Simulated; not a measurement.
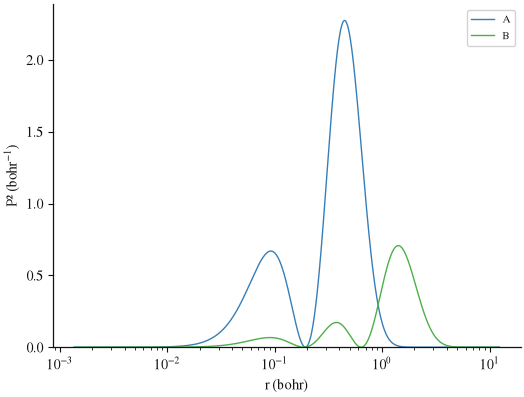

System: Rb⁺ (Z = 37, 36 electrons), configuration [Kr]. Computed with the in-house radial solver: scalar-relativistic Kohn-Sham, LB94 model potential, spin-polarised, spherical densities, finite nucleus.

```
Z 37
configuration [Kr] 5s0 4d0 5p0 4f0
relativity scalar-relativistic
functional lda,pw
spin polarised
nucleus finite rms 4.2036 fm
c 137.035999084
```

The plot shows the radial probability densities P² of 4p and 3p.

Question: Which curve belongs to which orbital?

Answer: A is 3p; B is 4p. 3p: outer maximum at 0.447 bohr, ⟨r⟩ = 0.519 bohr, 1 node, eigenvalue −242.8 eV; 4p: outer maximum at 1.41 bohr, ⟨r⟩ = 1.71 bohr, 2 nodes, eigenvalue −27.6 eV.

Run time: the run behind this needed 9.1 s (wall time) on one thread (processor not recorded).
